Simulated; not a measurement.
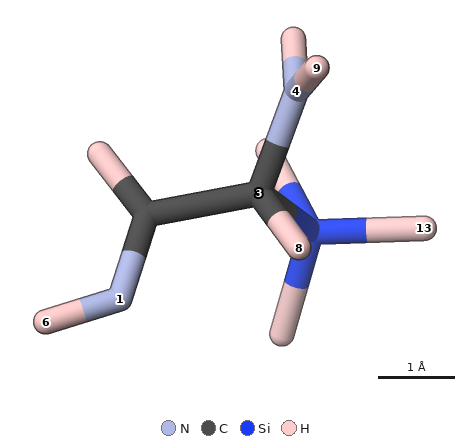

Figure 1. The input geometry (stick view, seen at a tilt; atoms are numbered from 1 in the order of the input). Bond lengths as drawn: C–C 1.51 Å, C–H 1.08 to 1.11 Å, C–N 1.28 to 1.46 Å, C–Si 1.96 Å, H–N 1.00 to 1.03 Å and H–Si 1.51 to 1.55 Å.

**C₂H₈N₂Si: molecular dynamics (part 1 of 5)**

The run: molecular dynamics of C₂H₈N₂Si. Method and program: RKS PBE0-D4/6-31G.

It belongs to a series of runs on one base structure; here: dynamics from the last frame of an earlier run. Figures and captions count atoms from 1; the log counts them from 0 in places.

### Input file
```yaml
crystal:
  periodic: [false, false, false]
  atoms:
    - { symbol: "N", position_ang: [-2.219589, 0.746701, 0.127834] }
    - { symbol: C, position_ang: [-1.065, 0.805431, -0.429591] }
    - { symbol: C, position_ang: [0.102419, 0.342462, 0.403357] }
    - { symbol: "N", position_ang: [1.363749, 1.078742, 0.362104] }
    - { symbol: Si, position_ang: [0.504072, -1.516886, -0.062701] }
    - { symbol: H, position_ang: [-3.082695, 1.003831, -0.359621] }
    - { symbol: H, position_ang: [-0.797994, 1.191226, -1.407075] }
    - { symbol: H, position_ang: [-0.213811, 0.239926, 1.45765] }
    - { symbol: H, position_ang: [1.588829, 1.846691, 1.01716] }
    - { symbol: H, position_ang: [1.98622, 0.92393, -0.404905] }
    - { symbol: H, position_ang: [1.116879, -1.424644, -1.47804] }
    - { symbol: H, position_ang: [-0.628819, -2.506307, -0.133175] }
    - { symbol: H, position_ang: [1.467341, -1.93818, 1.01548] }
basis:
  gaussian: { orbitals: "6-31G" }
hamiltonian:
  xc: pbe0
  dispersion: d4
md:
  timestep: 1.0
  n_steps: 156
  ensemble: nve
  temperature: 300.0
  initial_velocities: maxwell_boltzmann
  seed: 530099
```

Run on 1 thread of Arm Neoverse V2, 24 GiB of memory available, shared host.

Run as:
```bash
dft run input.yaml --threads 1 --pin off --max-ram 2048MiB --backend cpu --events-out ev --progress --plain --runs-dir out
```

### What the program printed
```
Engine: dft, aarch64-unknown-linux-gnu
Functional definition: PBE0
  parameter a = 0.25
  parameter kappa = 0.804
  parameter beta = 0.06672455060314922
  exchange = (1 - a)*pbe_x(kappa = kappa, mu = beta*pi^2/3) + a*exact_x
  correlation = pbe_c(beta = beta)
984 factors; integrals over basis functions are off by at most 1.8e-4 eV
mean field evaluation 1: about -13041.4528 eV, gradient 5.5e1 eV
mean field evaluation 2: about -13034.9615 eV, gradient 7.5e1 eV
mean field evaluation 4: about -13048.0044 eV, gradient 4.4e0 eV
mean field evaluation 8: about -13048.0406 eV, gradient 6.3e-2 eV
mean field -13048.04059210 eV, -479.5066474803 hartree, gradient 1.3e-5 eV, S^2 0.000000; 0 other end points of the search recorded, 0 dependent functions left out
the calculation of the forces begins
reference -13048.04061739 eV, -479.5066484096 hartree; 24, 24 occupied and 41, 41 virtual orbitals, 984 factors
md step     0: t =     0.00 fs  T =   300.0 K  F+E_penalty+E_count = -13048.26961626 eV  E_kin = 0.426558 eV  conserved = -13047.84305826 eV  (25 SCF iters)
these checks for a lower state are left out or cut short: starts, cluster_reference, orbital_swaps, neighbouring_geometries, increment
984 factors; integrals over basis functions are off by at most 1.7e-4 eV
mean field evaluation 16: about -13047.9770 eV, gradient 2.4e0 eV
mean field -13047.98955955 eV, -479.5047720686 hartree, gradient 4.4e-5 eV, S^2 0.000000; 0 other end points of the search recorded, 0 dependent functions left out
the calculation of the forces begins
reference -13047.98958475 eV, -479.5047729947 hartree; 24, 24 occupied and 41, 41 virtual orbitals, 984 factors
md step     1: t =     1.00 fs  T =   267.4 K  F+E_penalty+E_count = -13048.21868854 eV  E_kin = 0.380136 eV  conserved = -13047.83855304 eV  (26 SCF iters, 3 dispersion substeps)
[... from here on the SCF iterations and repeated set-up lines of each step are left out, up to the last step ...]
md step     2: t =     2.00 fs  T =   224.8 K  F+E_penalty+E_count = -13048.15039995 eV  E_kin = 0.319579 eV  conserved = -13047.83082052 eV  (26 SCF iters, 3 dispersion substeps)
md step     3: t =     3.00 fs  T =   239.4 K  F+E_penalty+E_count = -13048.17340346 eV  E_kin = 0.340357 eV  conserved = -13047.83304667 eV  (26 SCF iters, 3 dispersion substeps)
md step     4: t =     4.00 fs  T =   294.0 K  F+E_penalty+E_count = -13048.25875005 eV  E_kin = 0.418064 eV  conserved = -13047.84068645 eV  (26 SCF iters, 3 dispersion substeps)
md step     5: t =     5.00 fs  T =   319.1 K  F+E_penalty+E_count = -13048.29594513 eV  E_kin = 0.453754 eV  conserved = -13047.84219102 eV  (25 SCF iters, 3 dispersion substeps)
md step     6: t =     6.00 fs  T =   292.3 K  F+E_penalty+E_count = -13048.25369163 eV  E_kin = 0.415661 eV  conserved = -13047.83803055 eV  (25 SCF iters, 3 dispersion substeps)
md step     7: t =     7.00 fs  T =   250.8 K  F+E_penalty+E_count = -13048.18960364 eV  E_kin = 0.356577 eV  conserved = -13047.83302652 eV  (25 SCF iters, 3 dispersion substeps)
md step     8: t =     8.00 fs  T =   241.8 K  F+E_penalty+E_count = -13048.17614611 eV  E_kin = 0.343738 eV  conserved = -13047.83240792 eV  (25 SCF iters, 3 dispersion substeps)
md step     9: t =     9.00 fs  T =   273.1 K  F+E_penalty+E_count = -13048.22416556 eV  E_kin = 0.388333 eV  conserved = -13047.83583237 eV  (25 SCF iters, 3 dispersion substeps)
md step    10: t =    10.00 fs  T =   310.6 K  F+E_penalty+E_count = -13048.28219484 eV  E_kin = 0.441657 eV  conserved = -13047.84053740 eV  (26 SCF iters, 3 dispersion substeps)
md step    11: t =    11.00 fs  T =   308.9 K  F+E_penalty+E_count = -13048.28161439 eV  E_kin = 0.439170 eV  conserved = -13047.84244411 eV  (25 SCF iters, 3 dispersion substeps)
md step    12: t =    12.00 fs  T =   260.7 K  F+E_penalty+E_count = -13048.20652467 eV  E_kin = 0.370617 eV  conserved = -13047.83590738 eV  (25 SCF iters, 3 dispersion substeps)
md step    13: t =    13.00 fs  T =   231.9 K  F+E_penalty+E_count = -13048.15891143 eV  E_kin = 0.329777 eV  conserved = -13047.82913420 eV  (24 SCF iters, 3 dispersion substeps)
md step    14: t =    14.00 fs  T =   276.2 K  F+E_penalty+E_count = -13048.22905655 eV  E_kin = 0.392682 eV  conserved = -13047.83637444 eV  (25 SCF iters, 3 dispersion substeps)
md step    15: t =    15.00 fs  T =   332.7 K  F+E_penalty+E_count = -13048.31760178 eV  E_kin = 0.473011 eV  conserved = -13047.84459122 eV  (25 SCF iters, 3 dispersion substeps)
md step    16: t =    16.00 fs  T =   324.7 K  F+E_penalty+E_count = -13048.30314616 eV  E_kin = 0.461655 eV  conserved = -13047.84149092 eV  (25 SCF iters, 3 dispersion substeps)
md step    17: t =    17.00 fs  T =   269.4 K  F+E_penalty+E_count = -13048.21806165 eV  E_kin = 0.383106 eV  conserved = -13047.83495541 eV  (25 SCF iters, 3 dispersion substeps)
md step    18: t =    18.00 fs  T =   228.2 K  F+E_penalty+E_count = -13048.15635604 eV  E_kin = 0.324421 eV  conserved = -13047.83193542 eV  (25 SCF iters, 3 dispersion substeps)
md step    19: t =    19.00 fs  T =   234.5 K  F+E_penalty+E_count = -13048.16617379 eV  E_kin = 0.333437 eV  conserved = -13047.83273644 eV  (26 SCF iters, 3 dispersion substeps)
md step    20: t =    20.00 fs  T =   280.5 K  F+E_penalty+E_count = -13048.23520489 eV  E_kin = 0.398845 eV  conserved = -13047.83636013 eV  (25 SCF iters, 3 dispersion substeps)
md step    21: t =    21.00 fs  T =   327.8 K  F+E_penalty+E_count = -13048.30717498 eV  E_kin = 0.466142 eV  conserved = -13047.84103303 eV  (26 SCF iters, 3 dispersion substeps)
md step    22: t =    22.00 fs  T =   332.2 K  F+E_penalty+E_count = -13048.31476967 eV  E_kin = 0.472285 eV  conserved = -13047.84248457 eV  (26 SCF iters, 3 dispersion substeps)
md step    23: t =    23.00 fs  T =   288.3 K  F+E_penalty+E_count = -13048.24635857 eV  E_kin = 0.409985 eV  conserved = -13047.83637314 eV  (25 SCF iters, 3 dispersion substeps)
md step    24: t =    24.00 fs  T =   255.8 K  F+E_penalty+E_count = -13048.19442725 eV  E_kin = 0.363655 eV  conserved = -13047.83077261 eV  (25 SCF iters, 3 dispersion substeps)
md step    25: t =    25.00 fs  T =   279.7 K  F+E_penalty+E_count = -13048.23416891 eV  E_kin = 0.397656 eV  conserved = -13047.83651280 eV  (26 SCF iters, 3 dispersion substeps)
md step    26: t =    26.00 fs  T =   314.6 K  F+E_penalty+E_count = -13048.28921412 eV  E_kin = 0.447276 eV  conserved = -13047.84193815 eV  (25 SCF iters, 3 dispersion substeps)
md step    27: t =    27.00 fs  T =   307.1 K  F+E_penalty+E_count = -13048.27625668 eV  E_kin = 0.436600 eV  conserved = -13047.83965648 eV  (26 SCF iters, 3 dispersion substeps)
md step    28: t =    28.00 fs  T =   268.4 K  F+E_penalty+E_count = -13048.21717971 eV  E_kin = 0.381580 eV  conserved = -13047.83559987 eV  (25 SCF iters, 3 dispersion substeps)
md step    29: t =    29.00 fs  T =   237.8 K  F+E_penalty+E_count = -13048.17106795 eV  E_kin = 0.338114 eV  conserved = -13047.83295444 eV  (25 SCF iters, 3 dispersion substeps)
md step    30: t =    30.00 fs  T =   243.7 K  F+E_penalty+E_count = -13048.17924434 eV  E_kin = 0.346545 eV  conserved = -13047.83269964 eV  (25 SCF iters, 3 dispersion substeps)
md step    31: t =    31.00 fs  T =   286.2 K  F+E_penalty+E_count = -13048.24325172 eV  E_kin = 0.406885 eV  conserved = -13047.83636644 eV  (25 SCF iters, 3 dispersion substeps)
md step    32: t =    32.00 fs  T =   327.4 K  F+E_penalty+E_count = -13048.30706502 eV  E_kin = 0.465490 eV  conserved = -13047.84157514 eV  (25 SCF iters, 3 dispersion substeps)
md step    33: t =    33.00 fs  T =   320.7 K  F+E_penalty+E_count = -13048.29794230 eV  E_kin = 0.455971 eV  conserved = -13047.84197144 eV  (25 SCF iters, 3 dispersion substeps)
md step    34: t =    34.00 fs  T =   269.9 K  F+E_penalty+E_count = -13048.21876230 eV  E_kin = 0.383817 eV  conserved = -13047.83494494 eV  (26 SCF iters, 3 dispersion substeps)
md step    35: t =    35.00 fs  T =   241.6 K  F+E_penalty+E_count = -13048.17380400 eV  E_kin = 0.343548 eV  conserved = -13047.83025584 eV  (24 SCF iters, 3 dispersion substeps)
md step    36: t =    36.00 fs  T =   272.5 K  F+E_penalty+E_count = -13048.22461715 eV  E_kin = 0.387389 eV  conserved = -13047.83722859 eV  (25 SCF iters, 3 dispersion substeps)
md step    37: t =    37.00 fs  T =   303.7 K  F+E_penalty+E_count = -13048.27522736 eV  E_kin = 0.431822 eV  conserved = -13047.84340583 eV  (26 SCF iters, 3 dispersion substeps)
md step    38: t =    38.00 fs  T =   274.9 K  F+E_penalty+E_count = -13048.23166144 eV  E_kin = 0.390899 eV  conserved = -13047.84076216 eV  (25 SCF iters, 3 dispersion substeps)
md step    39: t =    39.00 fs  T =   202.8 K  F+E_penalty+E_count = -13048.12341009 eV  E_kin = 0.288412 eV  conserved = -13047.83499790 eV  (26 SCF iters, 3 dispersion substeps)
md step    40: t =    40.00 fs  T =   143.3 K  F+E_penalty+E_count = -13048.03500991 eV  E_kin = 0.203702 eV  conserved = -13047.83130755 eV  (25 SCF iters, 3 dispersion substeps)
md step    41: t =    41.00 fs  T =   137.7 K  F+E_penalty+E_count = -13048.02623294 eV  E_kin = 0.195750 eV  conserved = -13047.83048315 eV  (25 SCF iters, 3 dispersion substeps)
md step    42: t =    42.00 fs  T =   192.4 K  F+E_penalty+E_count = -13048.10815115 eV  E_kin = 0.273501 eV  conserved = -13047.83464975 eV  (25 SCF iters, 3 dispersion substeps)
md step    43: t =    43.00 fs  T =   262.0 K  F+E_penalty+E_count = -13048.21512475 eV  E_kin = 0.372591 eV  conserved = -13047.84253333 eV  (25 SCF iters, 3 dispersion substeps)
md step    44: t =    44.00 fs  T =   277.7 K  F+E_penalty+E_count = -13048.23813134 eV  E_kin = 0.394904 eV  conserved = -13047.84322778 eV  (25 SCF iters, 3 dispersion substeps)
md step    45: t =    45.00 fs  T =   242.7 K  F+E_penalty+E_count = -13048.17815361 eV  E_kin = 0.345095 eV  conserved = -13047.83305907 eV  (26 SCF iters, 3 dispersion substeps)
md step    46: t =    46.00 fs  T =   246.8 K  F+E_penalty+E_count = -13048.18021312 eV  E_kin = 0.350974 eV  conserved = -13047.82923868 eV  (25 SCF iters, 3 dispersion substeps)
md step    47: t =    47.00 fs  T =   320.7 K  F+E_penalty+E_count = -13048.29535343 eV  E_kin = 0.455948 eV  conserved = -13047.83940500 eV  (24 SCF iters, 3 dispersion substeps)
md step    48: t =    48.00 fs  T =   378.3 K  F+E_penalty+E_count = -13048.38326925 eV  E_kin = 0.537838 eV  conserved = -13047.84543134 eV  (25 SCF iters, 3 dispersion substeps)
md step    49: t =    49.00 fs  T =   357.0 K  F+E_penalty+E_count = -13048.34838259 eV  E_kin = 0.507538 eV  conserved = -13047.84084449 eV  (25 SCF iters, 3 dispersion substeps)
md step    50: t =    50.00 fs  T =   293.1 K  F+E_penalty+E_count = -13048.25002159 eV  E_kin = 0.416745 eV  conserved = -13047.83327675 eV  (25 SCF iters, 3 dispersion substeps)
md step    51: t =    51.00 fs  T =   258.2 K  F+E_penalty+E_count = -13048.19825860 eV  E_kin = 0.367076 eV  conserved = -13047.83118282 eV  (25 SCF iters, 3 dispersion substeps)
md step    52: t =    52.00 fs  T =   275.0 K  F+E_penalty+E_count = -13048.22619089 eV  E_kin = 0.391076 eV  conserved = -13047.83511493 eV  (24 SCF iters, 3 dispersion substeps)
md step    53: t =    53.00 fs  T =   308.1 K  F+E_penalty+E_count = -13048.27749062 eV  E_kin = 0.438125 eV  conserved = -13047.83936577 eV  (26 SCF iters, 3 dispersion substeps)
md step    54: t =    54.00 fs  T =   312.9 K  F+E_penalty+E_count = -13048.28642484 eV  E_kin = 0.444958 eV  conserved = -13047.84146688 eV  (25 SCF iters, 3 dispersion substeps)
md step    55: t =    55.00 fs  T =   271.4 K  F+E_penalty+E_count = -13048.22536411 eV  E_kin = 0.385833 eV  conserved = -13047.83953080 eV  (25 SCF iters, 3 dispersion substeps)
md step    56: t =    56.00 fs  T =   213.8 K  F+E_penalty+E_count = -13048.13607156 eV  E_kin = 0.303999 eV  conserved = -13047.83207239 eV  (25 SCF iters, 3 dispersion substeps)
md step    57: t =    57.00 fs  T =   209.0 K  F+E_penalty+E_count = -13048.12767838 eV  E_kin = 0.297129 eV  conserved = -13047.83054939 eV  (24 SCF iters, 3 dispersion substeps)
md step    58: t =    58.00 fs  T =   266.4 K  F+E_penalty+E_count = -13048.21803302 eV  E_kin = 0.378789 eV  conserved = -13047.83924391 eV  (25 SCF iters, 3 dispersion substeps)
md step    59: t =    59.00 fs  T =   313.4 K  F+E_penalty+E_count = -13048.28799926 eV  E_kin = 0.445674 eV  conserved = -13047.84232563 eV  (26 SCF iters, 3 dispersion substeps)
md step    60: t =    60.00 fs  T =   310.9 K  F+E_penalty+E_count = -13048.28137762 eV  E_kin = 0.442057 eV  conserved = -13047.83932077 eV  (26 SCF iters, 3 dispersion substeps)
md step    61: t =    61.00 fs  T =   277.7 K  F+E_penalty+E_count = -13048.23169530 eV  E_kin = 0.394822 eV  conserved = -13047.83687349 eV  (25 SCF iters, 3 dispersion substeps)
md step    62: t =    62.00 fs  T =   241.5 K  F+E_penalty+E_count = -13048.17760820 eV  E_kin = 0.343421 eV  conserved = -13047.83418744 eV  (26 SCF iters, 3 dispersion substeps)
md step    63: t =    63.00 fs  T =   231.3 K  F+E_penalty+E_count = -13048.16092768 eV  E_kin = 0.328944 eV  conserved = -13047.83198321 eV  (26 SCF iters, 3 dispersion substeps)
md step    64: t =    64.00 fs  T =   265.8 K  F+E_penalty+E_count = -13048.21218223 eV  E_kin = 0.377997 eV  conserved = -13047.83418566 eV  (26 SCF iters, 3 dispersion substeps)
md step    65: t =    65.00 fs  T =   319.5 K  F+E_penalty+E_count = -13048.29550095 eV  E_kin = 0.454346 eV  conserved = -13047.84115457 eV  (25 SCF iters, 3 dispersion substeps)
md step    66: t =    66.00 fs  T =   328.9 K  F+E_penalty+E_count = -13048.31189285 eV  E_kin = 0.467659 eV  conserved = -13047.84423382 eV  (25 SCF iters, 3 dispersion substeps)
md step    67: t =    67.00 fs  T =   273.9 K  F+E_penalty+E_count = -13048.22580921 eV  E_kin = 0.389423 eV  conserved = -13047.83638614 eV  (25 SCF iters, 3 dispersion substeps)
md step    68: t =    68.00 fs  T =   225.9 K  F+E_penalty+E_count = -13048.15082672 eV  E_kin = 0.321188 eV  conserved = -13047.82963832 eV  (25 SCF iters, 3 dispersion substeps)
md step    69: t =    69.00 fs  T =   242.4 K  F+E_penalty+E_count = -13048.18045247 eV  E_kin = 0.344609 eV  conserved = -13047.83584368 eV  (25 SCF iters, 3 dispersion substeps)
md step    70: t =    70.00 fs  T =   274.0 K  F+E_penalty+E_count = -13048.23211295 eV  E_kin = 0.389636 eV  conserved = -13047.84247728 eV  (25 SCF iters, 3 dispersion substeps)
md step    71: t =    71.00 fs  T =   257.0 K  F+E_penalty+E_count = -13048.20557682 eV  E_kin = 0.365478 eV  conserved = -13047.84009878 eV  (26 SCF iters, 3 dispersion substeps)
md step    72: t =    72.00 fs  T =   205.5 K  F+E_penalty+E_count = -13048.12606713 eV  E_kin = 0.292212 eV  conserved = -13047.83385559 eV  (25 SCF iters, 3 dispersion substeps)
md step    73: t =    73.00 fs  T =   179.6 K  F+E_penalty+E_count = -13048.08529131 eV  E_kin = 0.255373 eV  conserved = -13047.82991819 eV  (25 SCF iters, 3 dispersion substeps)
md step    74: t =    74.00 fs  T =   218.2 K  F+E_penalty+E_count = -13048.14233176 eV  E_kin = 0.310191 eV  conserved = -13047.83214044 eV  (26 SCF iters, 3 dispersion substeps)
md step    75: t =    75.00 fs  T =   296.5 K  F+E_penalty+E_count = -13048.26145229 eV  E_kin = 0.421587 eV  conserved = -13047.83986498 eV  (25 SCF iters, 3 dispersion substeps)
md step    76: t =    76.00 fs  T =   340.7 K  F+E_penalty+E_count = -13048.32929141 eV  E_kin = 0.484459 eV  conserved = -13047.84483259 eV  (25 SCF iters, 3 dispersion substeps)
md step    77: t =    77.00 fs  T =   310.0 K  F+E_penalty+E_count = -13048.28024547 eV  E_kin = 0.440771 eV  conserved = -13047.83947434 eV  (25 SCF iters, 3 dispersion substeps)
md step    78: t =    78.00 fs  T =   259.3 K  F+E_penalty+E_count = -13048.19891057 eV  E_kin = 0.368699 eV  conserved = -13047.83021188 eV  (25 SCF iters, 3 dispersion substeps)
md step    79: t =    79.00 fs  T =   271.2 K  F+E_penalty+E_count = -13048.21739313 eV  E_kin = 0.385621 eV  conserved = -13047.83177192 eV  (24 SCF iters, 3 dispersion substeps)
md step    80: t =    80.00 fs  T =   332.6 K  F+E_penalty+E_count = -13048.31401512 eV  E_kin = 0.472888 eV  conserved = -13047.84112746 eV  (25 SCF iters, 3 dispersion substeps)
md step    81: t =    81.00 fs  T =   359.7 K  F+E_penalty+E_count = -13048.35508506 eV  E_kin = 0.511492 eV  conserved = -13047.84359355 eV  (26 SCF iters, 3 dispersion substeps)
md step    82: t =    82.00 fs  T =   322.2 K  F+E_penalty+E_count = -13048.29642885 eV  E_kin = 0.458108 eV  conserved = -13047.83832097 eV  (24 SCF iters, 3 dispersion substeps)
md step    83: t =    83.00 fs  T =   264.2 K  F+E_penalty+E_count = -13048.20911563 eV  E_kin = 0.375690 eV  conserved = -13047.83342596 eV  (25 SCF iters, 3 dispersion substeps)
md step    84: t =    84.00 fs  T =   233.1 K  F+E_penalty+E_count = -13048.16505706 eV  E_kin = 0.331498 eV  conserved = -13047.83355866 eV  (25 SCF iters, 3 dispersion substeps)
md step    85: t =    85.00 fs  T =   233.2 K  F+E_penalty+E_count = -13048.16709989 eV  E_kin = 0.331642 eV  conserved = -13047.83545823 eV  (25 SCF iters, 3 dispersion substeps)
md step    86: t =    86.00 fs  T =   248.2 K  F+E_penalty+E_count = -13048.18943043 eV  E_kin = 0.352911 eV  conserved = -13047.83651894 eV  (25 SCF iters, 3 dispersion substeps)
md step    87: t =    87.00 fs  T =   261.5 K  F+E_penalty+E_count = -13048.21172085 eV  E_kin = 0.371883 eV  conserved = -13047.83983776 eV  (25 SCF iters, 3 dispersion substeps)
md step    88: t =    88.00 fs  T =   247.9 K  F+E_penalty+E_count = -13048.19247761 eV  E_kin = 0.352537 eV  conserved = -13047.83994083 eV  (25 SCF iters, 3 dispersion substeps)
md step    89: t =    89.00 fs  T =   217.7 K  F+E_penalty+E_count = -13048.14231388 eV  E_kin = 0.309529 eV  conserved = -13047.83278503 eV  (24 SCF iters, 3 dispersion substeps)
md step    90: t =    90.00 fs  T =   229.6 K  F+E_penalty+E_count = -13048.15884740 eV  E_kin = 0.326474 eV  conserved = -13047.83237295 eV  (25 SCF iters, 3 dispersion substeps)
md step    91: t =    91.00 fs  T =   285.4 K  F+E_penalty+E_count = -13048.24619319 eV  E_kin = 0.405830 eV  conserved = -13047.84036291 eV  (24 SCF iters, 3 dispersion substeps)
md step    92: t =    92.00 fs  T =   316.0 K  F+E_penalty+E_count = -13048.29222783 eV  E_kin = 0.449332 eV  conserved = -13047.84289541 eV  (25 SCF iters, 3 dispersion substeps)
```

Timing: the PBE0-D4/6-31G dynamics run behind this (13 atoms in its input) took 8.2 min on one thread of Arm Neoverse V2. The machine was shared, and the program was a development build.
